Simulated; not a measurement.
## Electronic structure of H₆OSi₂···H₂O in real space

Input

```
crystal:
  periodic: [false, false, false]
  atoms:
    - {symbol: Si, position_ang: [0.416977, 0.062322, -0.364233]}
    - {symbol: O, position_ang: [2.005389, 2.279065, -1.134786]}
    - {symbol: O, position_ang: [-0.518744, -1.224468, 0.057738]}
    - {symbol: Si, position_ang: [-1.613835, -1.847377, 1.087045]}
    - {symbol: H, position_ang: [0.012797, 0.456345, -1.735527]}
    - {symbol: H, position_ang: [1.827863, -0.377391, -0.313437]}
    - {symbol: H, position_ang: [1.943042, 2.977920, -0.479150]}
    - {symbol: H, position_ang: [0.147077, 1.154645, 0.607343]}
    - {symbol: H, position_ang: [1.647828, 2.653837, -1.943393]}
    - {symbol: H, position_ang: [-1.966642, -0.853663, 2.138535]}
    - {symbol: H, position_ang: [-1.056855, -3.061732, 1.737093]}
    - {symbol: H, position_ang: [-2.844997, -2.219500, 0.342769]}
basis:
  gaussian: {orbitals: def2-TZVPP}
hamiltonian: {xc: pbe0, dispersion: d4}
output: {orbitals: {seedname: orbitals}}
```

Command:

```sh
dft run in.yaml --threads 4 --pin off --events-out ev --progress --plain --max-ram 9574MiB
```

The product side of a reaction path; geometry: PBE0-D4/def2-TZVP.

Theory: RKS PBE0-D4/def2-TZVPP.

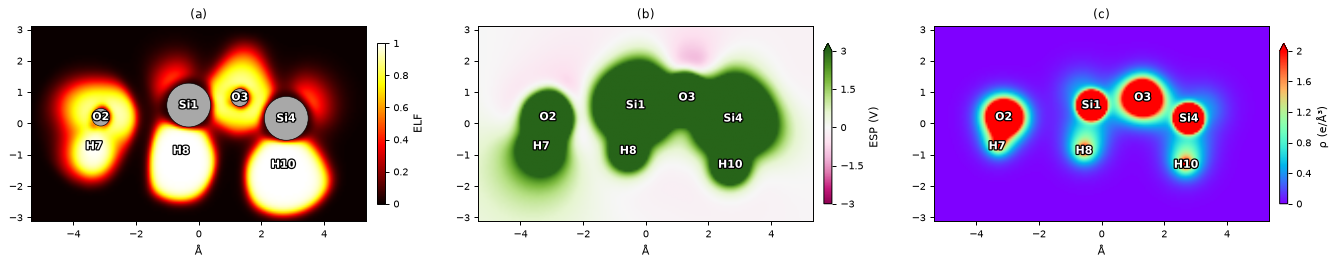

Figure 1. (a) ELF; (b) electrostatic potential; (c) total electron density on the plane of atoms O3, Si4 and H10. Grey discs cover the atomic cores in the ELF map.

What do the fields say about this system?

The section cuts through Si, O and H sites. Si1···O2 (2.83 Å): the density falls to about 0.09 e/Å³ on the way; the ELF is about 0.05 at the midpoint. Si–O (1.63 Å): ρ is about 1.2 e/Å³ halfway; the ELF peaks at about 0.85 between the atoms: a short, strongly polar bond. O–H (0.96 Å): ρ is about 3.8 e/Å³ halfway; the ELF climbs to about 1 towards the hydrogen, as it does in any bond to H (a covalent bond by its length). Si–H (1.49 Å): ρ at the midpoint is about 0.82 e/Å³; the ELF climbs to about 1 towards the hydrogen. The ELF also peaks beside O3, away from the bonds: lone-pair regions. Outside the dense part of the complex the potential is most negative (−1.1 V) near O3.

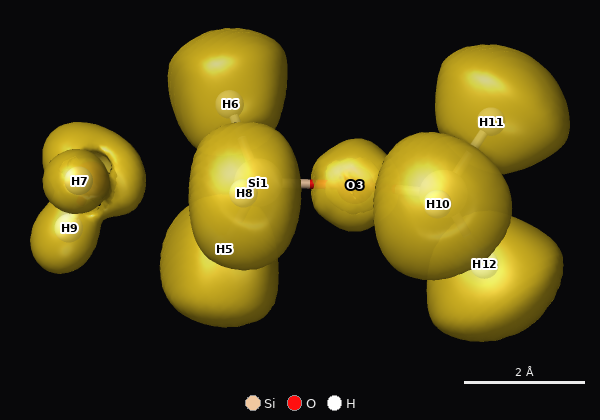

Figure 2. Isosurface of the electron localisation function at 0.8 (yellow), seen from one side. Core shells and regions of very low density are left out.

Where are the electrons localised?

The ELF exceeds this value in six regions around hydrogen nuclei, one region wrapped around O (its lone pairs, merged into a ring or cap) and one joined region spread over several atoms (H, O), in which their bonds and any lone pairs are merged.

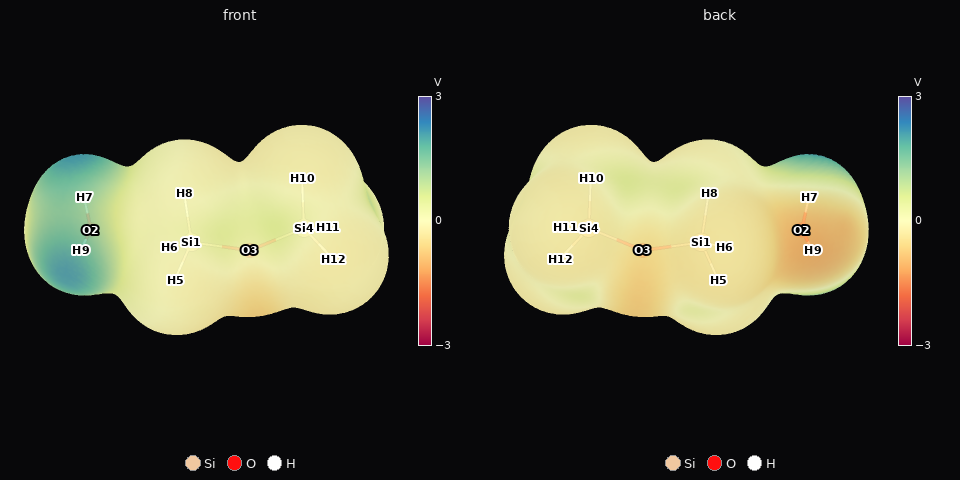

Figure 3. The molecular electrostatic potential painted on the density surface at 0.001 e/bohr³, seen from the front and from behind; red is negative and blue positive.

Where is the surface potential most negative and most positive?

The most negative region (about −1.1 V) lies over O2, the most positive (about +2.1 V) over H7 and H9. O2 is a likely acceptor of a hydrogen bond.

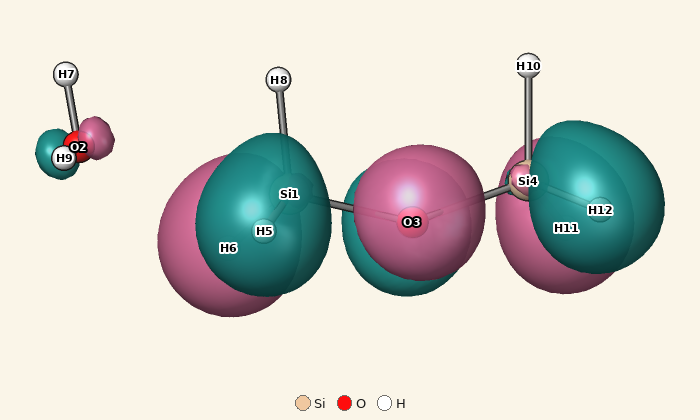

Figure 4. The HOMO at ±0.1 Å⁻³ᐟ² (teal and pink are the two phases), seen at a tilt.

Describe this orbital and give its energy.

Its weight (Hirshfeld) is mainly on O3 (about 30 %), Si1 (about 15 %), Si4 (about 15 %), H6 (about 10 %), H11 (about 10 %) and H5 (about 10 %). Its energy is −8.30 eV.

Time and hardware: the PBE0-D4/def2-TZVPP run behind this (12 atoms in its input) took 2.5 s on 4 threads of Arm Neoverse V2. The host was shared, and the program was a development build.
